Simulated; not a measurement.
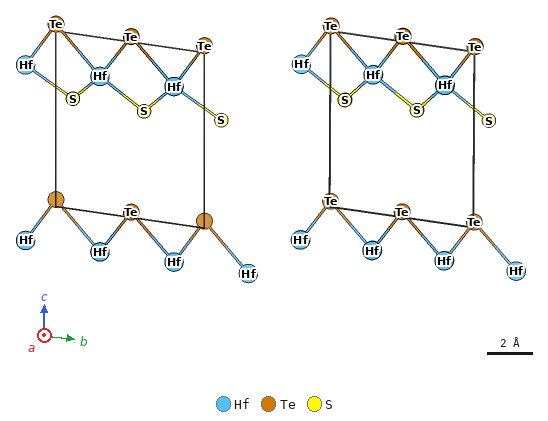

Two geometries of a crystal of HfTeS (a generated structure, set up in P1) (coarse preliminary run), drawn at one scale. One is the start of a relaxation, the other its converged end. A ball-and-stick model of the cell of the calculation, seen along the a axis.

Method: DFT PBE, scalar-relativistic, plane waves, PAW. Set-up: plane-wave cutoff 420 eV; k-point mesh 6 × 4 × 6; occupations gaussian; smearing width 0.2 eV; no spin polarisation; cell and atoms relaxed; force threshold 0.025 eV/Å; at most 60 steps.

### Which one is relaxed?

The right one is the relaxed one. The atom that moves furthest relative to the cell is an S atom (0.12 Å roughly along [3 −2 −1]). Largest moves by element: S 0.12 Å, Te 0.09 Å, Hf 0.07 Å. Cell: a 3.839 → 3.802 Å (−1.0 %), b 6.769 → 6.554 Å (−3.2 %), c 8.096 → 8.106 Å (+0.1 %), α 98.2° → 97.8°, β 102.0° → 102.2°, γ 89.5° → 90.0°. Volume −4.0 %. Near-neighbour distances that change, for instance: Hf–Te 3.085 → 2.911 Å, Hf–Te 3.067 → 2.908 Å, Hf–S 2.415 → 2.551 Å, Hf–S 2.623 → 2.542 Å. Bond angles that change, for instance: S–Hf–S 101.0° → 96.4°, Hf–S–Hf 101.0° → 96.4°, Hf–S–Hf 100.3° → 96.1°. The space group stays P1 (No. 1). Over 4 accepted moves (5 points after the start) the energy falls by 51.0 meV per atom. The largest force component goes from 1.3 to 0.0089 eV/Å. Pressure: −2.41 GPa at the start and 0.00 GPa at the end. At 1 point the geometry stayed and the basis and grid were re-selected for the new cell (energy shift of 0.2 meV per atom at most each time).

Limits of the set-up: layers or molecules are held without a dispersion correction, so their spacing is unreliable.

Time and hardware: the PBE cell relaxation behind this (6 atoms in its input) took 9.2 min of wall time on one thread of Intel Xeon Platinum 8259CL (Skylake/Cascade Lake), with a peak memory of 0.93 GiB. Launch command: `dft run input.yaml --threads 1 --pin off --max-ram 3072MiB --backend cpu --events-out ev --progress --plain --runs-dir out`. The host was shared with other jobs. The program was a development build.
